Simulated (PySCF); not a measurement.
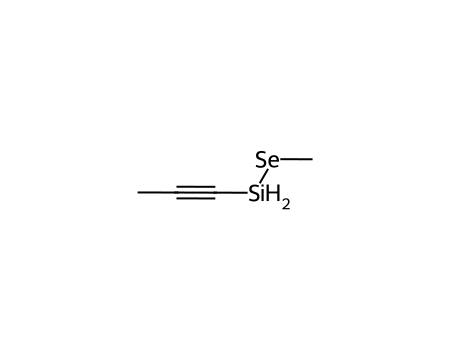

Computed geometry: GFN2-xTB optimisation. No frequency run is at hand to confirm it as a minimum. Properties computed with ωB97X-D/def2-SVPD, gas phase (PySCF 2.14.0). Excitations: vertical, linear response.

Predict the main results.

The species is C4H8SeSi (`CC#C[SiH2][Se]C`).
- dipole moment: 2.76 D
- HOMO energy (Kohn–Sham orbital): −8.16 eV
- LUMO energy (Kohn–Sham orbital): 1.25 eV
- HOMO–LUMO gap: 9.41 eV
- mean static polarisability: 104.3 bohr³
- lowest vertical singlet excitation: 4.90 eV
- its oscillator strength: 0.009
- brightest of the 8 lowest singlets: 6.21 eV
- its oscillator strength: 0.03

The geometry is semi-empirical. Around Se, Si such bond lengths and angles can be off by a tenth of an ångström or more and by several degrees, and values that hang on the shape move with them.

Run time: the TDDFT wB97X-D/def2-SVPD run behind this (14 atoms in its input) took 45 s (wall time) on one thread of Arm Neoverse V2, with a peak memory of 0.88 GiB. The host was shared with other jobs, which can slow a run.
